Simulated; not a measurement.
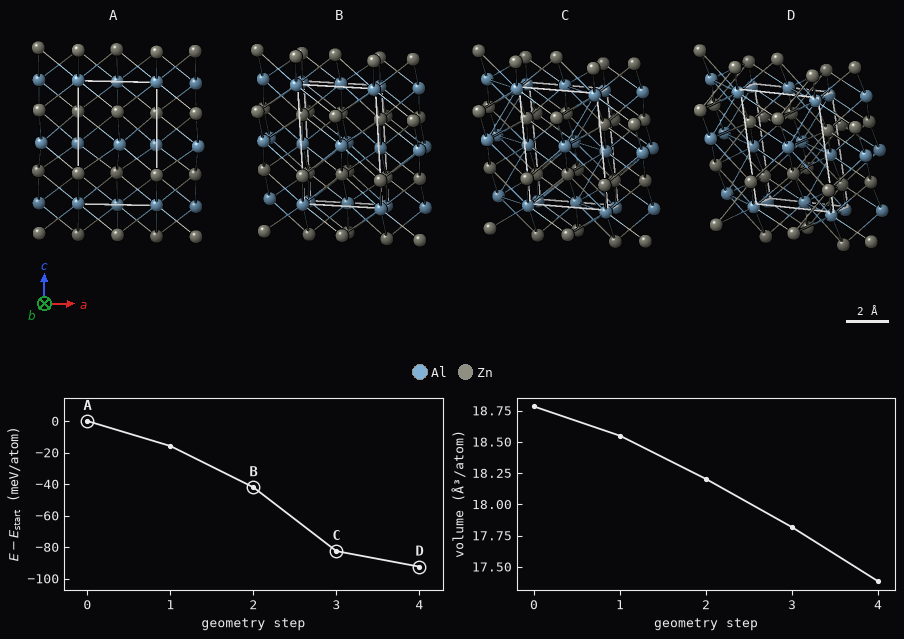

Frames of a relaxation of crystalline AlZn (built on the rock salt_225 type) (coarse preliminary run), marked on the history of the run. Style: ball-and-stick. Shown: the cell of the calculation, along the b axis.

All numbers below come from DFT PBE, scalar-relativistic, plane waves, PAW. (plane-wave cutoff 420 eV; k-point mesh 6 × 4 × 4; occupations gaussian; smearing width 0.1 eV; no spin polarisation; cell and atoms relaxed; force threshold 0.015 eV/Å; at most 120 steps)

Q: What happens along the run?

A: The run was cut off at its time limit before the relaxation converged, so the last structure is only a point on the way. After 4 geometry steps the energy has fallen by 92.4 meV per atom. The largest force component goes from 0.42 to 0.45 eV/Å. Pressure: −0.06 GPa at the start and 1.59 GPa at the end. The largest moves relative to the cell, 0.41 Å, are those of Al atoms. By element the largest moves are Al 0.41 Å, Zn 0.36 Å. The volume changes by −7.4 %, with a 3.810 → 3.817 Å (+0.2 %), b 6.602 → 6.741 Å (+2.1 %), c 6.451 → 6.037 Å (−6.4 %), α 112.1° → 109.9°, β 91.7° → 105.8°, γ 88.5° → 77.2°. Among the contacts that change: Al–Al 3.697 → 2.617 Å, Al–Al 3.655 → 2.633 Å, Zn–Zn 3.655 → 2.709 Å, Zn–Zn 3.622 → 2.712 Å. Among the angles between lasting bonds that change: Al–Zn–Al 87.4° → 57.1°, Al–Zn–Al 91.0° → 121.0°, Zn–Al–Zn 93.2° → 122.8°. The space group stays P1 (No. 1). From step 0 to 2: Al atoms move most (0.15 Å), volume −3.1 %, energy −42.1 meV per atom. From step 2 to 3: Al atoms move most (0.13 Å), volume −2.1 %, energy −40.5 meV per atom. From step 3 to 4: Zn atoms move most (0.16 Å), volume −2.4 %, energy −9.9 meV per atom.

```
step  E − E(0), meV/atom  largest force component, eV/Å  pressure, GPa  volume, Å³/atom
   0                0.00                         0.4245          -0.06           18.783
   1              -15.85                         0.2124           0.16           18.549
   2              -42.06                         0.3787           0.37           18.203
   3              -82.57                         0.5282           0.37           17.817
   4              -92.45                         0.4499           1.59           17.384
```

Time and hardware: the PBE cell relaxation behind this (8 atoms in its input) was stopped at its time limit after 4.8 min of wall time on one thread of Arm Neoverse V1, with a peak memory of 0.5 GiB. Launch command: `dft run input.yaml --threads 1 --pin off --max-ram 2560MiB --backend cpu --events-out ev --progress --plain --runs-dir out`. The host was shared with other jobs. The program was a development build.
